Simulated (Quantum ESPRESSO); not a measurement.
Te₂Os

The calculation's input:

```
&CONTROL
  calculation = 'scf'
  prefix = 'pwscf'
  outdir = './tmp'
  pseudo_dir = './pseudo'
  tprnfor = .true.
  disk_io = 'low'
/
&SYSTEM
  ibrav = 0
  nat = 6
  ntyp = 4
  ecutwfc = 45
  ecutrho = 360
  nbnd = 41
  occupations = 'smearing'
  smearing = 'gaussian'
  degauss = 0.00367493
  nspin = 2
  starting_magnetization(1) = 0.25
  starting_magnetization(2) = 0
  starting_magnetization(3) = -0.25
  starting_magnetization(4) = -0
  nosym = .true.
/
&ELECTRONS
  conv_thr = 1.5d-06
  electron_maxstep = 100
  mixing_beta = 0.3
  mixing_ndim = 12
  startingpot = 'file'
/
ATOMIC_SPECIES
Os1  190.2300 os_pbesol_v1.2.uspp.F.UPF
Te1  127.6000 te_pbesol_v1.uspp.F.UPF
Os2  190.2300 os_pbesol_v1.2.uspp.F.UPF
Te2  127.6000 te_pbesol_v1.uspp.F.UPF
CELL_PARAMETERS angstrom
   0.0000000000    3.3554655800    3.3554655800
   6.7109311600    0.0000000000    6.7109311600
   3.3554655800    3.3554655800    0.0000000000
ATOMIC_POSITIONS crystal
Os1    0.0000000000    0.0000000000    0.0000000000
Te1    0.2500000000    0.1250000000    0.2500000000
Te1    0.7500000000    0.3750000000    0.7500000000
Os2    0.0000000000    0.5000000000    0.0000000000
Te2    0.2500000000    0.6250000000    0.2500000000
Te2    0.7500000000    0.8750000000    0.7500000000
K_POINTS automatic
2 2 2 0 0 0
HUBBARD {ortho-atomic}
U Os1-5d 6.0
U Os2-5d 6.0
```

Launched as:

```sh
OMP_NUM_THREADS=1 pw.x -in start.in > start.out
cp occup.txt tmp/pwscf.save/occup.txt
OMP_NUM_THREADS=1 pw.x -in pw.in > pw.out
OMP_NUM_THREADS=1 pp.x -in pp_density.in > pp_density.out
OMP_NUM_THREADS=1 pp.x -in pp_potential.in > pp_potential.out
OMP_NUM_THREADS=1 pp.x -in pp_spin.in > pp_spin.out
```

Below, planes, directions and counts refer to the cell of the magnetic structure (a = 4.75 Å, b = 4.75 Å, c = 23.25 Å, α = 90.00°, β = 90.00°, γ = 120.00°).

Space group Fm-3m; a generated structure, not necessarily the stable one; built by placing these elements on a known structure type; spin-polarised.

Computed with Quantum ESPRESSO Kohn-Sham DFT of a periodic cell, PBEsol, DFT+U, GBRV 1.5 PBEsol in Quantum ESPRESSO.

The density is the valence pseudo-density of a pseudopotential calculation; it isn't the true density close to the nuclei.

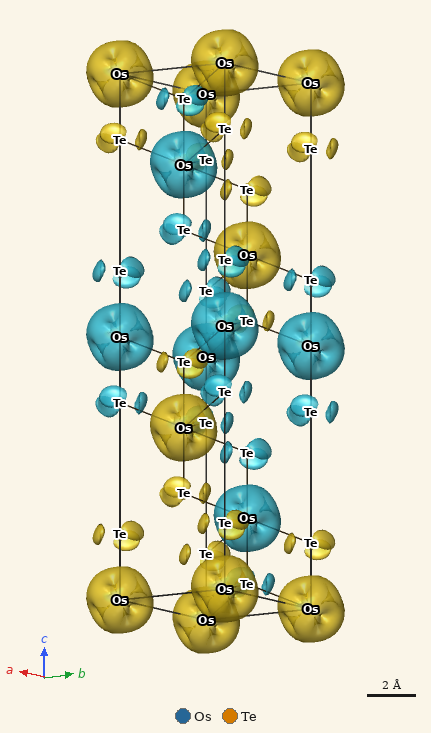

Figure 1. Isosurfaces of the magnetisation density (up minus down) at +0.02 (yellow) and −0.02 e/Å³ (cyan), seen at an oblique angle. Sticks mark near contacts.

Where is the spin, and how is it ordered?

The spin density sits on Os: +1.2 μB (×3) and −1.2 μB (×3) in one cell of 18 atoms, with smaller moments on Te (±0.12 μB): antiferromagnetic in this solution, which needn't be the ground state, with some nearest magnetic neighbours parallel and some opposed. The cell of the calculation (6 atoms) carries 0.0 μB of net spin moment.

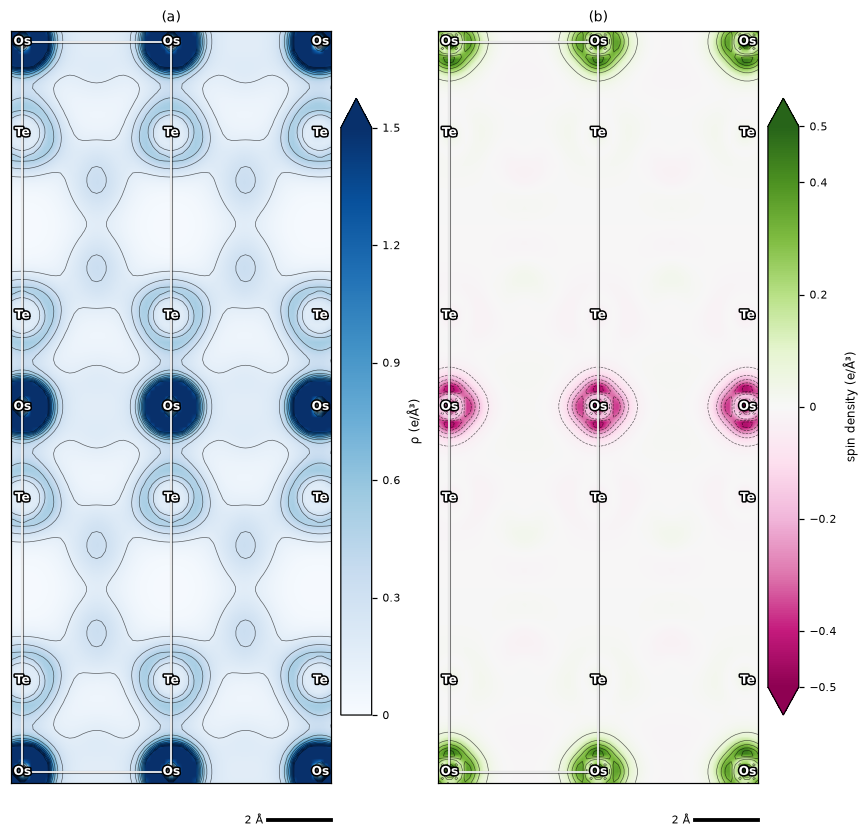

Figure 2. (a) valence charge density (pseudo); (b) spin density on the (010) plane of the cell of the magnetic structure.

What does the map show?

Atoms in the plane: Os and Te. Te–Os (2.91 Å): ρ at the midpoint is about 0.34 e/Å³. Between the atoms the lowest density in this plane is 0.01 e/Å³.

Timing: the PBEsol+U single point behind this (6 atoms in its input) took 4.3 min (wall time) on one thread of Intel Xeon 6975P-C (Granite Rapids). The host was shared, so the time is rough. Quantum ESPRESSO was version 7.5.
